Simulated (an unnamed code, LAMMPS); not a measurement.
# Liquid 56SiO2-24Al2O3-8MgO-8ZnO-4BeO (mol %) at 2000 K (82 atoms): cheaper and dearer calculations compared, part 3 of 4

One fixed geometry of liquid 56SiO2-24Al2O3-8MgO-8ZnO-4BeO (mol %) at 2000 K (82 atoms) is solved on a ladder of settings. A setting counts as converged where the r.m.s. difference of forces stays under 1 % of the r.m.s. force.

unnamed code; Kohn-Sham DFT, PBE, PAW (set soft_2), plane waves.

The cell: 14 Si, 12 Al, 2 Mg, 2 Zn, 1 Be and 51 O. The network of bonds at the start is that of the classical potential that made the cell. Only the Γ point is sampled in the main run, in a cell whose shortest periodic width is 10 Å.

So far. Step 8 (Functional PBEsol): Forces differ from the reference by 63 meV/Å r.m.s., 1.9 % of their size; the pressure by -2.9 GPa and the gap by -0.011 eV. Step 9 (K-mesh 2×2×2): Forces differ from the reference by 15 meV/Å r.m.s., 0.46 % of their size, within a tolerance of 1 %; the energy by -2.4 meV/atom, the pressure by +0.027 GPa and the gap by +0.053 eV. It took 2.4 min and 11 cycles; the reference's time can't be set against it, since the two runs asked for unlike analyses.

## 10. Other settings

Changed here: basis.ecutwfc = "33.1 Ry", scf.occupations.method = "tetrahedron_uncorrected" and scf.occupations.width removed.

The input, input.yaml:

```yaml
crystal:
  lattice:
    - [10.2477, 0.0, 0.0]
    - [0.0, 10.2477, 0.0]
    - [0.0, 0.0, 10.2477]
  atoms:
    [... the 82 atom lines of step 3 ...]
kpoints:
  mp_grid: { grid: [1, 1, 1] }
hamiltonian:
  xc: pbe
scf:
  occupations: { method: tetrahedron_uncorrected }
output:
  forces: true
  stress: true
  populations: true
  dos:
    method: { smearing: { sigma: 0.15 } }
    de: 0.1
    projected: { site_lists: { Al: [Al], Be: [Be], Mg: [Mg], O: [O], Si: [Si] } }
  eigenvalues: true
basis:
  ecutwfc: "33.1 Ry"
```

Started as:

```sh
> dft run input.yaml --threads 4 --pin off --max-ram 8192MiB --backend cpu --events-out ev --progress --plain --runs-dir out
```

Numbers of over 12 decimals in the logs are rounded to 6 here.

Output:

```text
Warning: scf.occupations.method: one k-point leaves the tetrahedra no width, so the bands are filled by fermi_dirac at 0.0002 eV. In a gap the Fermi level, from which typed energy windows count, stands in the middle, and a product that sums over its own mesh keeps the tetrahedra and counts from the valence top. [...]
[...]
Crystal: 82 atoms, lattice volume = 1076.166 Å³
Basis set: ecut = 450.348442 eV, 23439 PW (Γ), exchange–correlation on 144×144×144 points (8 copies of the dense FFT grid, shifted against one another)
Bands: 304, of which v1, the nominal top of the filled ones, is band 222 counted from 1 (221 counted from 0)
Symmetry: 1 space group operations
[...]
k-points: 1
[...]
SCF iter   1: F=—  HF=-54932.855251 eV  |F-HF|=—  |Δ(HF+E_count)|=         —  Δρ=4.59e-3  dr2=4.99e-1  ethr=1.77e-3  ⟨swp⟩=6.0  Hψ=1346  notcnv=0  defer=37
[...]
SCF iter  10: F=—  HF=-54932.718976 eV  |F-HF|=—  |Δ(HF+E_count)|=   2.92e-7  Δρ=3.86e-6  dr2=1.50e-7  ethr=1.36e-10  ⟨swp⟩=2.0  Hψ=454  notcnv=0  defer=73
SCF iter  11: F=-54932.718976 eV  HF=-54932.718976 eV  |F-HF|=9.28e-9  |Δ(HF+E_count)|=   6.97e-8  Δρ=1.47e-6  dr2=2.74e-8  ethr=2.25e-11  ⟨swp⟩=16.0  Hψ=1884  notcnv=0
SCF 1 converged in 11 iterations: F = -54932.718976 eV  dr2 = 2.74e-8
[...]
SCF converged after 11 iterations
Free energy (F): -54932.718976 eV
[...]
Internal energy: -54932.718976 eV  (E = F + TS)
E sigma→0 (E₀):  -54932.718976 eV
Fermi energy:    4.682053 eV
[...]
Σ components = -54932.718976   (vs F -54932.718976, Δ=0.00e0)
--- Forces (eV/Å), atoms counted from 1 ---
  atom   1  Si     6.32951680    -0.11070252     0.50215151
  atom   2  Si     2.72240391    -2.50935754     3.82102753
  atom   3  Si     9.26183456    14.43291510   -12.86830013
  atom   4  Si    -6.77015733     8.50567343    -4.69454111
[...]
atom  82  O     -2.01581114     3.07351008    -1.94908323
  max |Σ_I F_I| component: 1.33e-4 eV/Å
--- Stress (GPa, compression-positive) ---
        5.443938       0.964655      -1.864850
        0.964652       4.538161      -4.936411
       -1.864853      -4.936406       8.777406
  P = ⅓ Tr σ = 6.2532 GPa (62.532 kbar)
--- Band table (eV) ---
[...]
--- Löwdin populations: 82 sites ---
  site symbol       q [e]
     0     Si      2.3513
     1     Si      2.2565
     2     Si      2.1941
[...]
81      O      6.8741
  spilling = 0.011421 (of n_electrons = 444.000000)
```

The job ended after 18 s (4 threads of Arm Neoverse V1, shared host; peak memory 1.4 GiB; 68 s of CPU time).

Notices of the run: tetrahedra set aside.

The program set the tetrahedra aside and kept another filling, so they aren't tested. Forces differ from the reference by 0.83 meV/Å r.m.s., 0.025 % of their size; the energy by -2.7 meV/atom.

## 11. All settings compared

Differences are against the plane-wave reference (Kohn-Sham DFT, PBE, PAW (set soft_2), plane waves), whose r.m.s. force component is 3.31 eV/Å. Energies are set beside the reference only for runs with its functional, potentials and electron count. The program adds a Pulay correction for the finite basis to its stress, so pressure follows the cutoff otherwise than in a code without one. Times are for 4 threads of Arm Neoverse V1, shared host. The reference's time includes grids, which some other runs skip.

```
                                                                                                            run  Δ force, r.m.s. (meV/Å)  share of r.m.s. force (%)  Δ energy (meV/atom)  Δ pressure (GPa)  Δ gap (eV)  cycles     time  host memory (GiB)
                                                                                                      reference                        -                          -                    -                 -           -      11     18 s                1.3
                                                                                          JTH PAW set (1380 eV)                      156                       4.71                    -            -0.639     -2.0e-4      13  2.1 min                7.4
                                                                                                  cutoff 300 eV                     52.8                       1.60                  274            0.0721     -0.0065      11     11 s               0.94
                                                                                                  cutoff 500 eV                     0.99                     0.0299                -3.19            0.0165      8.0e-4      11     21 s                1.6
                                                                                                   accuracy low                        0                          0                    0                 0           0      11     16 s                1.3
                                                                                              functional PBEsol                     63.2                       1.91                    -             -2.92     -0.0112      11     16 s                1.3
                                                                                                   k-mesh 2×2×2                     15.4                      0.464                -2.45            0.0269       0.053      11  2.4 min                6.2
basis.ecutwfc = "33.1 Ry", scf.occupations.method = "tetrahedron_uncorrected" and scf.occupations.width removed                    0.826                      0.025                -2.67            0.0145      4.0e-4      11     18 s                1.4
```

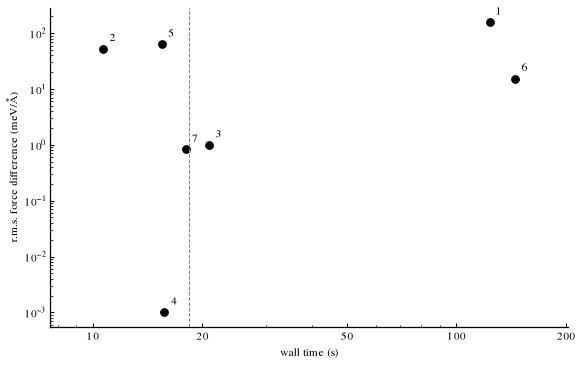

Force difference from the reference against wall time; the dashed line marks the reference's time. Points: 1 JTH PAW set (1380 eV); 2 cutoff 300 eV; 3 cutoff 500 eV; 4 accuracy low; 5 functional PBEsol; 6 k-mesh 2×2×2; 7 basis.ecutwfc = "33.1 Ry", scf.occupations.method = "tetrahedron_uncorrected" and scf.occupations.width removed.

## 12. The reference in detail

With the settings judged, the reference run is read for its physics.

Neighbours are counted within 2.08 Å (O-Si), 2.58 Å (O-Al), 2.43 Å (O-Mg), 2.38 Å (O-Zn), 1.98 Å (O-Be), cutoffs set anew for this text.

Length of the force by element and coordination:

```
element  coordination  atoms  mean length of the force (eV/Å)  spread  least   most
     Al           all     12                             3.92    1.33   2.33   7.58
     Al             4     11                             3.89    1.38   2.33   7.58
     Al             5      1                             4.31       0   4.31   4.31
     Be           all      1                             4.62       0   4.62   4.62
     Mg           all      2                             1.54  0.0852   1.46   1.63
     Mg             2      1                             1.63       0   1.63   1.63
     Mg             4      1                             1.46       0   1.46   1.46
      O           all     51                             3.78    3.30  0.436   19.4
      O             2     33                             3.92    3.49  0.436   19.4
      O             3     18                             3.52    2.90  0.729   14.5
     Si           all     14                             7.75    4.83   3.10   21.4
     Si             3      1                             3.10       0   3.10   3.10
     Si             4     13                             8.11    4.83   3.57   21.4
     Zn           all      2                             1.53   0.988  0.541   2.52
     Zn             2      1                            0.541       0  0.541  0.541
     Zn             5      1                             2.52       0   2.52   2.52
```

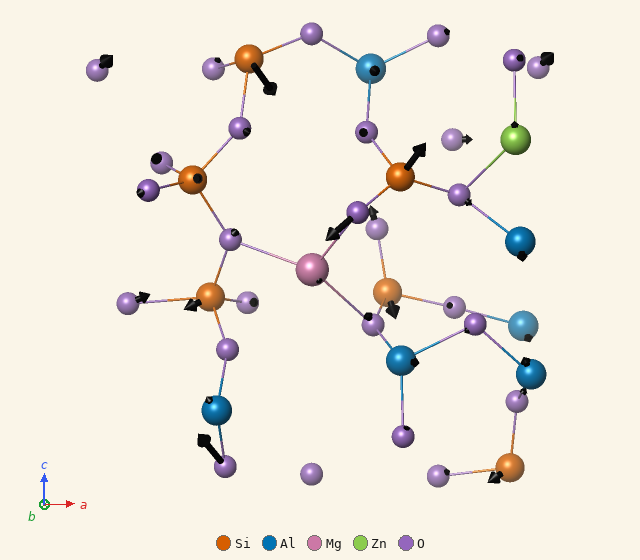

Forces as arrows; the longest in the cell is 21.4 eV/Å. Drawn is a slice 4 Å thick, seen along the normal of the ac plane. Bonds to atoms that aren't drawn are left out.

Intrinsic-atomic-orbital charges by element and coordination:

```
element  coordination  atoms  mean charge (e)  spread  least    most
     Al           all     12             1.34  0.0494   1.23    1.42
     Al             4     11             1.35  0.0369   1.30    1.42
     Al             5      1             1.23       0   1.23    1.23
     Be           all      1             1.62       0   1.62    1.62
     Mg           all      2             1.65  0.0141   1.64    1.67
     Mg             2      1             1.64       0   1.64    1.64
     Mg             4      1             1.67       0   1.67    1.67
      O           all     51           -0.941  0.0794  -1.23  -0.811
      O             2     33           -0.942   0.082  -1.23  -0.855
      O             3     18           -0.940  0.0743  -1.10  -0.811
     Si           all     14             1.72  0.0488   1.63    1.79
     Si             3      1             1.70       0   1.70    1.70
     Si             4     13             1.72  0.0505   1.63    1.79
     Zn           all      2             1.47   0.044   1.43    1.52
     Zn             2      1             1.43       0   1.43    1.43
     Zn             5      1             1.52       0   1.52    1.52
```

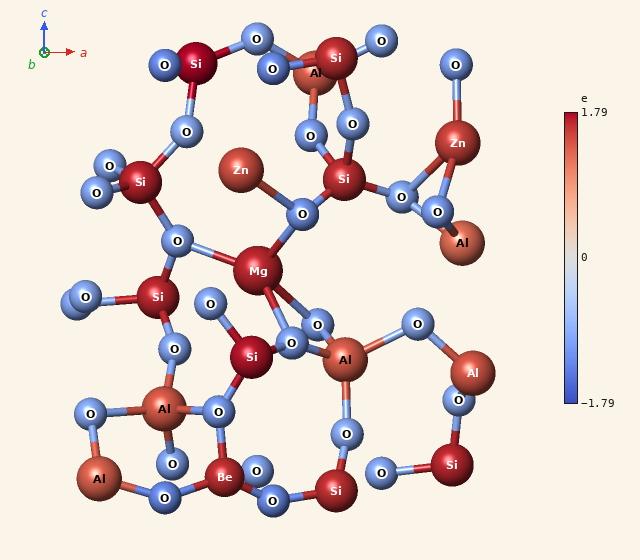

Atoms coloured by intrinsic-atomic-orbital charge. Drawn is a slice 5 Å thick, seen along the normal of the ac plane. Bonds to atoms that aren't drawn are left out.

States in the cell by windows of 1 eV, zero at the Fermi level; the larger projections on atomic orbitals stand beside the total:

```
from (eV)  to (eV)  total   O p  Si p   O s
      -18      -17   16.1   0.2   0.9  13.0
      -17      -16    7.0   0.1   0.4   5.7
      -16      -11    0.0   0.0   0.0   0.0
      -11      -10    8.6   5.8   0.5   0.4
      -10       -9    6.6   4.6   0.3   0.4
       -9       -8   22.3  11.1   1.0   0.5
       -8       -7   28.7  20.3   2.7   0.6
       -7       -6   32.7  24.4   2.8   0.7
       -6       -5   45.0  32.7   2.1   1.0
       -5       -4   50.2  43.3   1.4   0.8
       -4       -3   45.9  41.6   0.9   0.6
       -3       -2   49.7  46.4   0.6   0.5
       -2       -1   26.1  24.4   0.3   0.2
       -1        0   10.2   9.7   0.1   0.1
        0        1    2.0   0.5   0.1   0.2
        1        2    2.0   0.3   0.1   0.2
        2        3    2.0   0.2   0.1   0.3
        3        4   10.2   1.5   1.2   1.2
        4        5   12.4   1.7   1.7   1.5
```

The curve was stored every 0.100 eV, coarse against its broadening of 0.08 eV, so these counts are rough.

Between -26 and -18 eV lie 79 more states.

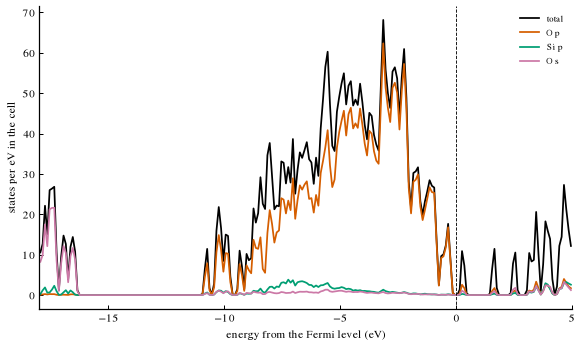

Total and projected density of states, with the broadening of the input.

Not all projections were asked for or kept, so they needn't add up to the total.

The levels nearest the highest filled one (over half full), pooled over k-points and spins:

```
level less the highest filled one (eV)  occupation
                                -0.712           2
                                -0.660           2
                                -0.573           2
                                -0.296           2
                                -0.107           2
                                     0           2
                                 0.591           0
                                  1.93           0
                                  2.82           0
                                  3.50           0
                                  3.72           0
                                  3.80           0
```

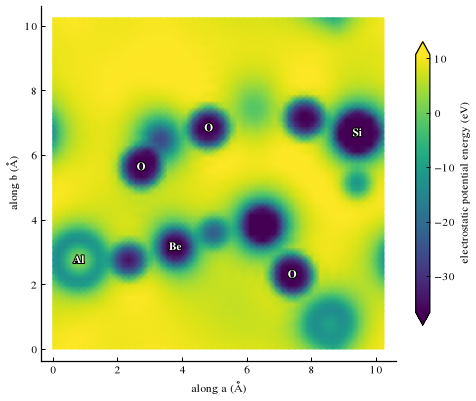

Electrostatic potential energy in the ab plane at fractional z = 0.031, with atoms of Si and Al and Be and O within 0.2 Å of it. With pseudopotentials it is smooth inside the atoms' cores, unlike the true potential.

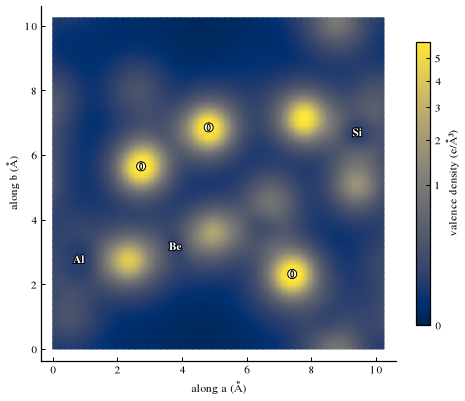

Valence density in the ab plane at fractional z = 0.031, with atoms of Si and Al and Be and O within 0.2 Å of it. It is the smooth field of the valence electrons, not physical close to the nuclei. The colour scale is stretched toward low values.

Mean intrinsic-atomic-orbital charges: Al +1.34, Be +1.62, Mg +1.65, O -0.94, Si +1.72, Zn +1.47 e.

## 13. Structure statistics

These statistics describe the geometry on which the runs were made.

Density 2.66 g/cm³, 13.12 Å³ an atom.

g(r), total and by pair (bins of 0.2 Å):

```
r (Å)  total   O-O  O-Si  O-Al  O-Mg  O-Zn   O-Be
 1.30   0.07  0.00  0.34  0.00  0.00  0.00   0.00
 1.50   1.36  0.00  5.34  0.30  0.00  0.00  11.13
 1.70   2.47  0.00  6.08  6.51  0.00  0.00   0.00
 1.90   0.68  0.00  0.87  2.33  0.00  2.21   0.00
 2.10   0.32  0.00  0.13  0.80  1.95  2.88   0.00
 2.30   0.34  0.18  0.00  0.54  3.35  1.70   0.00
 2.50   0.96  2.24  0.10  0.00  0.69  1.29   0.00
 2.70   1.10  2.30  0.00  0.18  1.74  0.61   1.18
 2.90   1.04  1.83  0.22  0.42  0.51  0.49   0.00
 3.10   1.06  1.38  0.19  0.29  0.91  0.43   0.00
 3.30   1.02  0.85  1.00  0.65  0.78  1.19   0.00
 3.50   0.85  0.62  1.13  0.98  0.36  0.33   2.75
 3.70   0.88  0.69  1.40  0.92  0.61  1.23   1.85
 3.90   1.07  0.69  1.27  1.83  0.86  1.41   2.25
 4.10   1.08  0.60  1.68  1.54  1.26  1.26   1.50
 4.30   1.10  0.68  1.42  1.71  1.36  1.15   0.00
 4.50   1.15  0.96  1.13  1.34  2.08  1.85   0.82
 4.70   1.00  0.94  1.21  1.11  0.58  0.56   0.76
 4.90   0.98  1.37  0.62  0.53  1.03  1.23   0.35
```

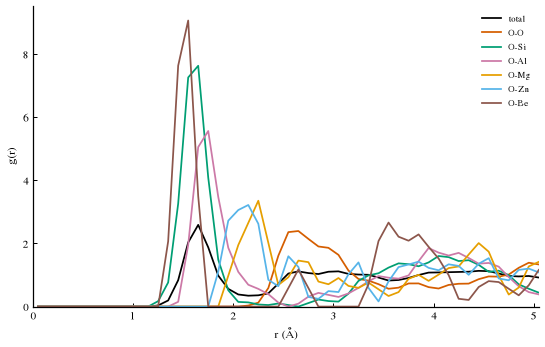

Pair distribution functions, lightly smoothed.

Bonds by pair of elements; cutoffs follow the first minimum of g(r), held within bounds set by covalent radii, and pairs that aren't listed don't count as bonded (cutoffs were set anew for this text, so counts can differ from the run's own analysis):

```
pair A-B  cutoff (Å)  bonds  mean length (Å)  spread (Å)  shortest (Å)  B about A  A about B
    O-Si        2.08     55             1.63       0.109          1.34       1.08       3.93
    O-Al        2.58     49             1.83       0.197          1.53      0.961       4.08
    O-Mg        2.43      6             2.19       0.082          2.07      0.118          3
    O-Zn        2.38      7             2.09       0.108          1.91      0.137        3.5
    O-Be        1.98      3             1.50       0.068          1.41      0.059          3
```

How many atoms have how many bonded neighbours:

```
element  mean   2   3   4  5
     Al  4.08   0   0  11  1
     Be     3   0   1   0  0
     Mg     3   1   0   1  0
      O  2.35  33  18   0  0
     Si  3.93   0   1  13  0
     Zn   3.5   1   0   0  1
```

(Continued in part 4 of 4.)

[Logs are printed without paths, hosts, clocks, repeated set-up lines and the standing remarks that a program may print on its own settings, such as how far it seeks lower states.]

[Hosts, paths, dates, database ids (printed as entryN), source tags and the programs' standing remarks are cut or masked in the printed files.]
